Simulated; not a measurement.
# Neighbours in SiGe, shell by shell

SiGe, cubic, space group Pm3̄m (No. 221), with a = 3.184 Å. This is the relaxed structure, by LDA.

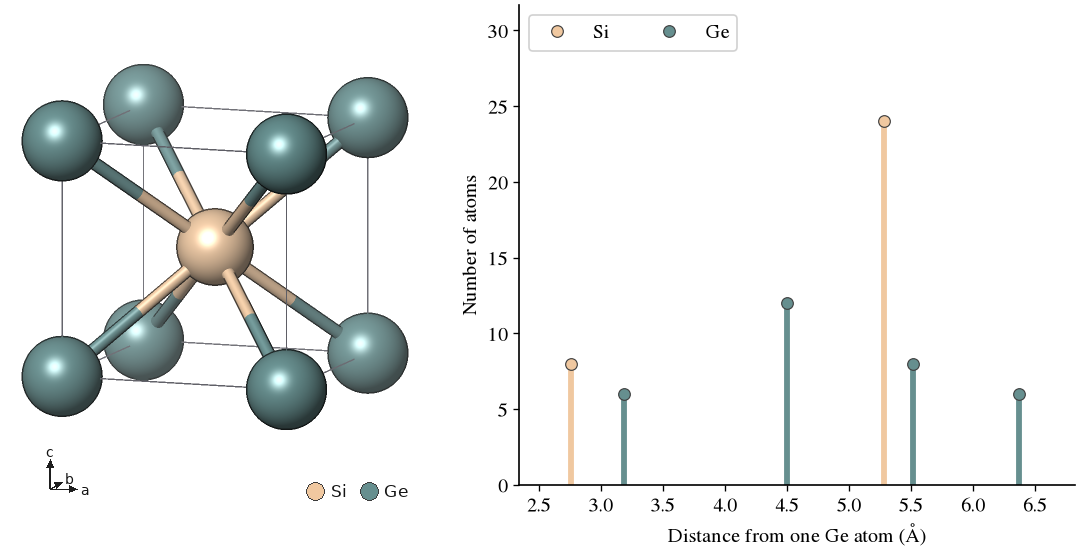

Counting outward from one Ge, the atoms come in shells: 8 Si at 2.76 Å, 6 Ge at 3.18 Å, 12 Ge at 4.50 Å and 24 Si at 5.28 Å. A pair distribution function has its peaks at these distances, each broadened by the atoms' motion. The nearest other Ge atoms lie 3.18 Å away, 1.15 times as far as the first shell.

| distance (Å) | element | atoms |
| --- | --- | --- |
| 2.757 | Si | 8 |
| 3.184 | Ge | 6 |
| 4.503 | Ge | 12 |
| 5.280 | Si | 24 |
| 5.515 | Ge | 8 |
| 6.368 | Ge | 6 |

The structure was constructed for the calculation and doesn't come from an experiment.

Run time: 2.3 s on 4 threads of Arm Neoverse V2, shared host (cell relaxation, LDA, SiGe, 2 atoms, k-mesh 12×12×12, cutoff 420 eV).
